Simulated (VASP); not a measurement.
**Geometry relaxation of WC6O6 (part 1 of 3)**

WC6O6 (13 atoms in the cell), computed with Kohn-Sham DFT of a periodic cell, r2SCAN, VASP PAW PBE potentials, recommended, no spin polarisation (VASP 6.6.1).

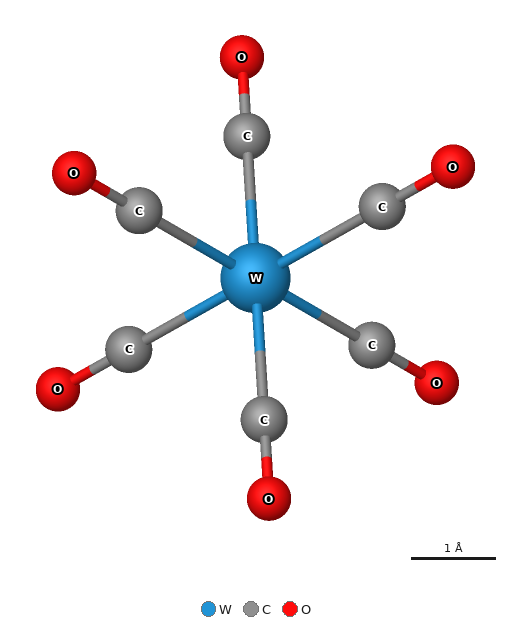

Figure 1. The structure as given in the input (ball-and-stick view of the molecule without its box, seen at a tilt).

Summary:

| quantity | value |
| --- | --- |
| outcome | converged |
| electrons treated | 74 |
| free energy | −155.3683 eV |
| Fermi energy | −6.209 eV |
| gap on the k-point mesh | 3.81 eV |
| final volume | 3580.20 Å³ |
| largest force (length of the vector) at the end | 0.010 eV/Å |
| hardware | 4 threads of Intel Xeon (Granite Rapids), 192 GiB of memory available, shared host |
| wall time | 35 min (CPU time 2.3 h) |
| peak memory | 1.4 GiB |

Remarks:

Spin–orbit coupling is left out, which matters for W.

INCAR:
```
SYSTEM = WC6O6
PREC = Accurate ; ENCUT = 520
EDIFF = 1E-7 ; ISMEAR = 0
SIGMA = 0.01 ; LREAL = .False.
LASPH = .True. ; NELM = 80
ALGO = Normal ; ISIF = 2
LWAVE = .False. ; LCHARG = .False.
METAGGA = R2SCAN ; LMIXTAU = .True.
IBRION = 2 ; NSW = 60
EDIFFG = -0.02
```

KPOINTS:
```
Automatic mesh
0
Gamma
  1 1 1
  0 0 0
```

POSCAR:
```
WC6O6
1.0
   15.0000000000      0.0000000000      0.0000000000
    0.0000000000     15.3000000000      0.0000000000
    0.0000000000      0.0000000000     15.6000000000
W C O
1 6 6
Direct
    0.5000000000      0.5000000000      0.5000000000
    0.6373333300      0.5000000000      0.5000000000
    0.3626666700      0.5000000000      0.5000000000
    0.5000000000      0.6346405200      0.5000000000
    0.5000000000      0.3653594800      0.5000000000
    0.5000000000      0.5000000000      0.6320512800
    0.5000000000      0.5000000000      0.3679487200
    0.7140000000      0.5000000000      0.5000000000
    0.2860000000      0.5000000000      0.5000000000
    0.5000000000      0.7098039200      0.5000000000
    0.5000000000      0.2901960800      0.5000000000
    0.5000000000      0.5000000000      0.7057692300
    0.5000000000      0.5000000000      0.2942307700
```

Run as:
```bash
cat potpaw_PBE.64/W_sv/POTCAR potpaw_PBE.64/C/POTCAR potpaw_PBE.64/O/POTCAR > POTCAR
mpirun -np 4 vasp_gam > vasp.out
```

OSZICAR:
```
N       E                     dE             d eps       ncg     rms          rms(c)
DAV:   1     0.695719653705E+03    0.69572E+03   -0.26022E+04   120   0.108E+03
DAV:   2     0.148143386961E+03   -0.54758E+03   -0.53386E+03   144   0.202E+02
DAV:   3    -0.150399167135E+03   -0.29854E+03   -0.29725E+03   112   0.135E+02
DAV:   4    -0.182773489141E+03   -0.32374E+02   -0.32309E+02    96   0.576E+01
DAV:   5    -0.183591506780E+03   -0.81802E+00   -0.81298E+00   128   0.885E+00    0.394E+01
DAV:   6    -0.166198303246E+03    0.17393E+02   -0.16988E+01   104   0.213E+01    0.157E+01
DAV:   7    -0.154645770931E+03    0.11553E+02   -0.49218E+00   104   0.106E+01    0.713E+00
DAV:   8    -0.162033894983E+03   -0.73881E+01   -0.49158E+00    96   0.109E+01    0.178E+00
DAV:   9    -0.158099639871E+03    0.39343E+01   -0.69199E-01    88   0.510E+00    0.118E+00
DAV:  10    -0.159959956208E+03   -0.18603E+01   -0.30126E-01    88   0.334E+00    0.746E-01
DAV:  11    -0.156233760159E+03    0.37262E+01   -0.51693E-01    88   0.407E+00    0.344E-01
DAV:  12    -0.155781609038E+03    0.45215E+00   -0.62853E-02   104   0.176E+00    0.308E-01
DAV:  13    -0.155745455011E+03    0.36154E-01   -0.23962E-03   108   0.335E-01    0.239E-01
DAV:  14    -0.155540117990E+03    0.20534E+00   -0.30853E-02    96   0.145E+00    0.211E-01
DAV:  15    -0.155434630651E+03    0.10549E+00   -0.18444E-02    96   0.112E+00    0.144E-01
DAV:  16    -0.155365213483E+03    0.69417E-01   -0.49721E-02    88   0.162E+00    0.106E-01
DAV:  17    -0.155345301149E+03    0.19912E-01   -0.32912E-03    96   0.443E-01    0.638E-02
DAV:  18    -0.155296413735E+03    0.48887E-01   -0.16421E-02    88   0.666E-01    0.433E-02
DAV:  19    -0.155312976829E+03   -0.16563E-01   -0.66654E-04   112   0.162E-01    0.406E-02
DAV:  20    -0.155302320268E+03    0.10657E-01   -0.78774E-04    92   0.205E-01    0.269E-02
DAV:  21    -0.155354038195E+03   -0.51718E-01   -0.12076E-02    88   0.543E-01    0.495E-02
DAV:  22    -0.155353065261E+03    0.97293E-03   -0.43935E-04   108   0.119E-01    0.541E-02
DAV:  23    -0.155352202515E+03    0.86275E-03   -0.14575E-04   112   0.837E-02    0.408E-02
DAV:  24    -0.155352624562E+03   -0.42205E-03   -0.28870E-03    88   0.292E-01    0.825E-02
DAV:  25    -0.155359031663E+03   -0.64071E-02   -0.11521E-03    88   0.197E-01    0.633E-02
DAV:  26    -0.155359280353E+03   -0.24869E-03   -0.15032E-04    88   0.937E-02    0.532E-02
DAV:  27    -0.155358812280E+03    0.46807E-03   -0.34669E-05   112   0.378E-02    0.431E-02
DAV:  28    -0.155356733727E+03    0.20786E-02   -0.71667E-03    88   0.415E-01    0.133E-02
DAV:  29    -0.155359132888E+03   -0.23992E-02   -0.15831E-03    88   0.298E-01    0.881E-03
DAV:  30    -0.155359896268E+03   -0.76338E-03   -0.22963E-04    88   0.124E-01    0.936E-03
DAV:  31    -0.155359790467E+03    0.10580E-03   -0.21877E-04    88   0.124E-01    0.797E-03
DAV:  32    -0.155360571946E+03   -0.78148E-03   -0.12142E-03    88   0.220E-01    0.397E-03
DAV:  33    -0.155360812177E+03   -0.24023E-03   -0.12094E-04    88   0.729E-02    0.408E-03
DAV:  34    -0.155360529387E+03    0.28279E-03   -0.82777E-05    88   0.776E-02    0.444E-03
DAV:  35    -0.155360909045E+03   -0.37966E-03   -0.10027E-04    88   0.821E-02    0.131E-03
DAV:  36    -0.155360884634E+03    0.24411E-04   -0.21362E-05    92   0.396E-02    0.117E-03
DAV:  37    -0.155360970178E+03   -0.85544E-04   -0.13753E-05    88   0.312E-02    0.127E-03
DAV:  38    -0.155360872656E+03    0.97522E-04   -0.18965E-05    88   0.361E-02    0.151E-03
DAV:  39    -0.155361014047E+03   -0.14139E-03   -0.66252E-05    88   0.656E-02    0.140E-03
DAV:  40    -0.155361053935E+03   -0.39888E-04   -0.20821E-05    88   0.350E-02    0.833E-04
DAV:  41    -0.155361060162E+03   -0.62268E-05   -0.15603E-06    96   0.114E-02    0.696E-04
DAV:  42    -0.155361061622E+03   -0.14599E-05   -0.81274E-07    88   0.878E-03    0.543E-04
DAV:  43    -0.155361048362E+03    0.13260E-04   -0.40660E-06    88   0.184E-02    0.359E-04
DAV:  44    -0.155361050404E+03   -0.20421E-05   -0.27568E-06    88   0.157E-02    0.343E-04
DAV:  45    -0.155361069368E+03   -0.18964E-04   -0.38675E-06    88   0.171E-02    0.183E-04
DAV:  46    -0.155361070157E+03   -0.78838E-06   -0.18859E-07    88   0.488E-03    0.249E-04
DAV:  47    -0.155361070951E+03   -0.79440E-06   -0.19491E-07    72   0.513E-03    0.265E-04
DAV:  48    -0.155361073402E+03   -0.24512E-05   -0.34264E-07    80   0.644E-03    0.173E-04
DAV:  49    -0.155361073370E+03    0.32418E-07   -0.43484E-08    64   0.329E-03
   1 F= -.15536107E+03 E0= -.15536107E+03  d E =-.155361E+03
       N       E                     dE             d eps       ncg     rms          rms(c)
DAV:   1    -0.155228683488E+03    0.13239E+00   -0.57968E+00    88   0.130E+01    0.149E+00
DAV:   2    -0.155200876499E+03    0.27807E-01   -0.18719E-01    88   0.204E+00    0.106E+00
DAV:   3    -0.155111830341E+03    0.89046E-01   -0.11670E-01    88   0.189E+00    0.233E-01
DAV:   4    -0.155260041417E+03   -0.14821E+00   -0.10744E-01    88   0.175E+00    0.167E-01
DAV:   5    -0.155235039913E+03    0.25002E-01   -0.13620E-02    88   0.730E-01    0.892E-02
DAV:   6    -0.155223939717E+03    0.11100E-01   -0.62406E-03    92   0.517E-01    0.605E-02
DAV:   7    -0.155228249672E+03   -0.43100E-02   -0.21304E-03    88   0.366E-01    0.440E-02
DAV:   8    -0.155237376314E+03   -0.91266E-02   -0.63349E-03    88   0.443E-01    0.215E-02
DAV:   9    -0.155238347124E+03   -0.97081E-03   -0.21660E-04    92   0.124E-01    0.125E-02
DAV:  10    -0.155238435767E+03   -0.88642E-04   -0.24233E-05   108   0.277E-02    0.126E-02
DAV:  11    -0.155238436901E+03   -0.11340E-05   -0.25029E-06    88   0.127E-02    0.117E-02
DAV:  12    -0.155238314123E+03    0.12278E-03   -0.40830E-04    88   0.142E-01    0.174E-02
DAV:  13    -0.155238411803E+03   -0.97680E-04   -0.37844E-04    88   0.157E-01    0.206E-02
DAV:  14    -0.155238507947E+03   -0.96143E-04   -0.23748E-05    88   0.371E-02    0.220E-02
DAV:  15    -0.155238420421E+03    0.87526E-04   -0.49664E-05    88   0.561E-02    0.108E-02
DAV:  16    -0.155238649798E+03   -0.22938E-03   -0.13190E-04    88   0.808E-02    0.457E-03
DAV:  17    -0.155238589076E+03    0.60722E-04   -0.23582E-05    96   0.346E-02    0.909E-03
DAV:  18    -0.360771711156E+03   -0.20553E+03   -0.20553E+03   108   0.687E-02    0.860E+01
DAV:  19    -0.430124110929E+02    0.31776E+03   -0.81674E+03    88   0.115E+02    0.191E+01
DAV:  20    -0.149291332253E+03   -0.10628E+03   -0.98290E+02   140   0.137E+00    0.465E+00
DAV:  21    -0.154916643560E+03   -0.56253E+01   -0.54255E+01    92   0.203E+01    0.175E+00
DAV:  22    -0.155203556724E+03   -0.28691E+00   -0.11411E+00   100   0.492E+00    0.469E-01
DAV:  23    -0.155231601896E+03   -0.28045E-01   -0.59445E-02    88   0.134E+00    0.319E-01
DAV:  24    -0.155240658691E+03   -0.90568E-02   -0.11061E-02    88   0.752E-01    0.297E-01
DAV:  25    -0.155233160042E+03    0.74986E-02   -0.48246E-03    88   0.511E-01    0.278E-01
DAV:  26    -0.155236835858E+03   -0.36758E-02   -0.29087E-03    88   0.421E-01    0.256E-01
DAV:  27    -0.155238288853E+03   -0.14530E-02   -0.92611E-04    88   0.263E-01    0.237E-01
DAV:  28    -0.155237652625E+03    0.63623E-03   -0.25591E-04   112   0.119E-01    0.211E-01
DAV:  29    -0.155238416123E+03   -0.76350E-03   -0.26978E-04    96   0.123E-01    0.189E-01
DAV:  30    -0.155238424021E+03   -0.78979E-05   -0.66289E-05    96   0.676E-02    0.175E-01
DAV:  31    -0.155238478278E+03   -0.54256E-04   -0.88863E-05    96   0.788E-02    0.155E-01
DAV:  32    -0.155238650468E+03   -0.17219E-03   -0.11852E-04   104   0.732E-02    0.122E-01
DAV:  33    -0.155238661491E+03   -0.11022E-04   -0.20606E-05   112   0.345E-02    0.109E-01
DAV:  34    -0.155238786500E+03   -0.12501E-03   -0.40328E-05   108   0.455E-02    0.900E-02
DAV:  35    -0.155238815635E+03   -0.29135E-04   -0.32939E-05   112   0.395E-02    0.762E-02
DAV:  36    -0.155238805908E+03    0.97273E-05   -0.10526E-05   120   0.240E-02    0.723E-02
DAV:  37    -0.155238800650E+03    0.52575E-05   -0.52477E-06   112   0.199E-02    0.709E-02
DAV:  38    -0.155238796826E+03    0.38241E-05   -0.10773E-05   100   0.240E-02    0.684E-02
DAV:  39    -0.155238774260E+03    0.22566E-04   -0.51449E-06    92   0.206E-02    0.675E-02
DAV:  40    -0.155238767642E+03    0.66184E-05   -0.50915E-06    96   0.197E-02    0.662E-02
DAV:  41    -0.155238754234E+03    0.13408E-04   -0.46757E-06    92   0.191E-02    0.649E-02
DAV:  42    -0.155238752137E+03    0.20977E-05   -0.26321E-06    96   0.142E-02    0.635E-02
DAV:  43    -0.155238753124E+03   -0.98736E-06   -0.19983E-06    92   0.124E-02    0.623E-02
DAV:  44    -0.155238745019E+03    0.81052E-05   -0.21327E-06    96   0.133E-02    0.611E-02
DAV:  45    -0.155238734113E+03    0.10906E-04   -0.10242E-05    92   0.270E-02    0.557E-02
DAV:  46    -0.155238729927E+03    0.41863E-05   -0.44257E-06    96   0.147E-02    0.543E-02
DAV:  47    -0.155238725538E+03    0.43886E-05   -0.37051E-06    96   0.154E-02    0.515E-02
DAV:  48    -0.155238718994E+03    0.65438E-05   -0.11049E-05   112   0.253E-02    0.455E-02
DAV:  49    -0.155238705337E+03    0.13657E-04   -0.16320E-05    96   0.300E-02    0.374E-02
DAV:  50    -0.155238689581E+03    0.15756E-04   -0.15283E-05   104   0.281E-02    0.293E-02
DAV:  51    -0.155238676151E+03    0.13430E-04   -0.16176E-05    96   0.303E-02    0.196E-02
DAV:  52    -0.155238672970E+03    0.31817E-05   -0.87810E-06    88   0.217E-02    0.154E-02
DAV:  53    -0.155238671785E+03    0.11841E-05   -0.24433E-06    96   0.130E-02    0.140E-02
DAV:  54    -0.155238670501E+03    0.12845E-05   -0.62621E-07    96   0.734E-03    0.131E-02
DAV:  55    -0.155238664073E+03    0.64274E-05   -0.55087E-06    96   0.183E-02    0.794E-03
DAV:  56    -0.155238661714E+03    0.23593E-05   -0.29965E-06    96   0.121E-02    0.532E-03
DAV:  57    -0.155238661740E+03   -0.26042E-07   -0.59397E-07    88   0.686E-03
   2 F= -.15523866E+03 E0= -.15523866E+03  d E =0.122412E+00
       N       E                     dE             d eps       ncg     rms          rms(c)
DAV:   1    -0.155355001765E+03   -0.11634E+00   -0.46276E+00    88   0.116E+01    0.137E+00
DAV:   2    -0.155317391698E+03    0.37610E-01   -0.17468E-01    88   0.209E+00    0.927E-01
DAV:   3    -0.155348600754E+03   -0.31209E-01   -0.84248E-02    88   0.163E+00    0.144E-01
DAV:   4    -0.155324738508E+03    0.23862E-01   -0.55565E-02    88   0.128E+00    0.149E-01
DAV:   5    -0.155356262353E+03   -0.31524E-01   -0.75764E-03    88   0.518E-01    0.851E-02
DAV:   6    -0.155356262693E+03   -0.34012E-06   -0.16972E-03    96   0.205E-01    0.456E-02
DAV:   7    -0.155361108285E+03   -0.48456E-02   -0.17568E-03    88   0.221E-01    0.217E-02
DAV:   8    -0.155360965629E+03    0.14266E-03   -0.11504E-03    92   0.211E-01    0.141E-02
DAV:   9    -0.155361633729E+03   -0.66810E-03   -0.14492E-04    88   0.993E-02    0.148E-02
DAV:  10    -0.155361329535E+03    0.30419E-03   -0.35413E-04    88   0.150E-01    0.148E-02
DAV:  11    -0.155362651533E+03   -0.13220E-02   -0.45951E-04    88   0.147E-01    0.658E-03
DAV:  12    -0.155362615893E+03    0.35641E-04   -0.46477E-05    92   0.599E-02    0.549E-03
DAV:  13    -0.155362709478E+03   -0.93585E-04   -0.43120E-05    88   0.547E-02    0.443E-03
DAV:  14    -0.155362816245E+03   -0.10677E-03   -0.41295E-05    88   0.373E-02    0.291E-03
DAV:  15    -0.155362844405E+03   -0.28160E-04   -0.67765E-06    88   0.217E-02    0.249E-03
DAV:  16    -0.155362845872E+03   -0.14672E-05   -0.22655E-05    92   0.398E-02    0.208E-03
DAV:  17    -0.155362879863E+03   -0.33991E-04   -0.22918E-05    92   0.457E-02    0.673E-04
DAV:  18    -0.155362892066E+03   -0.12203E-04   -0.29729E-06    88   0.159E-02    0.102E-03
DAV:  19    -0.155362892999E+03   -0.93285E-06   -0.14698E-06    88   0.122E-02    0.567E-04
DAV:  20    -0.155362896690E+03   -0.36908E-05   -0.13496E-06    88   0.111E-02    0.357E-04
DAV:  21    -0.155362899519E+03   -0.28291E-05   -0.75313E-07    88   0.892E-03    0.327E-04
DAV:  22    -0.155362899767E+03   -0.24763E-06   -0.49231E-07    80   0.734E-03    0.143E-04
DAV:  23    -0.155362900549E+03   -0.78233E-06   -0.36466E-07    72   0.654E-03    0.944E-05
DAV:  24    -0.155362900690E+03   -0.14151E-06   -0.10947E-07    64   0.411E-03    0.666E-05
DAV:  25    -0.155362900751E+03   -0.60900E-07   -0.14377E-07    72   0.433E-03
   3 F= -.15536290E+03 E0= -.15536290E+03  d E =-.182738E-02
       N       E                     dE             d eps       ncg     rms          rms(c)
DAV:   1    -0.155364135431E+03   -0.12347E-02   -0.80100E-01    88   0.508E+00    0.432E-01
DAV:   2    -0.155352333861E+03    0.11802E-01   -0.21666E-02    96   0.799E-01    0.275E-01
DAV:   3    -0.155356463107E+03   -0.41292E-02   -0.13940E-02   100   0.689E-01    0.162E-01
DAV:   4    -0.155366423906E+03   -0.99608E-02   -0.61067E-03    88   0.483E-01    0.748E-02
DAV:   5    -0.155362873088E+03    0.35508E-02   -0.50458E-03    88   0.502E-01    0.285E-02
DAV:   6    -0.155366433364E+03   -0.35603E-02   -0.63080E-03    88   0.451E-01    0.151E-02
DAV:   7    -0.155366343372E+03    0.89992E-04   -0.29085E-04    88   0.117E-01    0.793E-03
DAV:   8    -0.155366565245E+03   -0.22187E-03   -0.25833E-04    88   0.114E-01    0.490E-03
DAV:   9    -0.155366779877E+03   -0.21463E-03   -0.83998E-05    88   0.690E-02    0.409E-03
DAV:  10    -0.155366802502E+03   -0.22625E-04   -0.11832E-05    96   0.293E-02    0.244E-03
DAV:  11    -0.155366803323E+03   -0.82159E-06   -0.89078E-06    88   0.264E-02    0.134E-03
DAV:  12    -0.155366799912E+03    0.34114E-05   -0.50734E-06    88   0.211E-02    0.759E-04
DAV:  13    -0.155366818039E+03   -0.18127E-04   -0.70361E-06    88   0.243E-02    0.465E-04
DAV:  14    -0.155366845274E+03   -0.27235E-04   -0.71512E-06    88   0.228E-02    0.328E-04
DAV:  15    -0.155366846574E+03   -0.13001E-05   -0.58852E-07    96   0.746E-03    0.389E-04
DAV:  16    -0.155366846897E+03   -0.32285E-06   -0.64397E-07    72   0.798E-03    0.623E-05
DAV:  17    -0.155366846754E+03    0.14271E-06   -0.27068E-07    72   0.570E-03    0.201E-04
DAV:  18    -0.155366846887E+03   -0.13296E-06   -0.88775E-08    64   0.392E-03    0.137E-04
DAV:  19    -0.155366847106E+03   -0.21953E-06   -0.17890E-07    72   0.499E-03    0.970E-05
DAV:  20    -0.155366847135E+03   -0.28404E-07   -0.13243E-07    64   0.440E-03
   4 F= -.15536685E+03 E0= -.15536685E+03  d E =-.394638E-02
       N       E                     dE             d eps       ncg     rms          rms(c)
DAV:   1    -0.155365667141E+03    0.11800E-02   -0.78304E-01    88   0.502E+00    0.430E-01
DAV:   2    -0.155353989715E+03    0.11677E-01   -0.21086E-02    96   0.790E-01    0.274E-01
DAV:   3    -0.155356764798E+03   -0.27751E-02   -0.14726E-02   100   0.698E-01    0.161E-01
DAV:   4    -0.155368012003E+03   -0.11247E-01   -0.64425E-03    88   0.488E-01    0.743E-02
DAV:   5    -0.155364199805E+03    0.38122E-02   -0.50341E-03    88   0.499E-01    0.281E-02
DAV:   6    -0.155367851829E+03   -0.36520E-02   -0.63805E-03    88   0.452E-01    0.152E-02
DAV:   7    -0.155367809018E+03    0.42811E-04   -0.29399E-04    88   0.118E-01    0.786E-03
DAV:   8    -0.155368019841E+03   -0.21082E-03   -0.25649E-04    88   0.114E-01    0.486E-03
DAV:   9    -0.155368238838E+03   -0.21900E-03   -0.85738E-05    88   0.697E-02    0.402E-03
DAV:  10    -0.155368257644E+03   -0.18806E-04   -0.11105E-05    96   0.282E-02    0.235E-03
DAV:  11    -0.155368260898E+03   -0.32544E-05   -0.77238E-06    88   0.252E-02    0.136E-03
DAV:  12    -0.155368258547E+03    0.23508E-05   -0.53818E-06    88   0.216E-02    0.773E-04
DAV:  13    -0.155368279381E+03   -0.20834E-04   -0.10556E-05    88   0.291E-02    0.372E-04
DAV:  14    -0.155368301151E+03   -0.21770E-04   -0.56631E-06    88   0.201E-02    0.294E-04
DAV:  15    -0.155368303166E+03   -0.20146E-05   -0.66010E-07   104   0.795E-03    0.365E-04
DAV:  16    -0.155368303438E+03   -0.27175E-06   -0.43677E-07    80   0.679E-03    0.839E-05
DAV:  17    -0.155368303545E+03   -0.10732E-06   -0.14312E-07    64   0.464E-03    0.194E-04
DAV:  18    -0.155368303601E+03   -0.55925E-07   -0.16558E-07    72   0.469E-03
   5 F= -.15536830E+03 E0= -.15536830E+03  d E =-.540285E-02
```
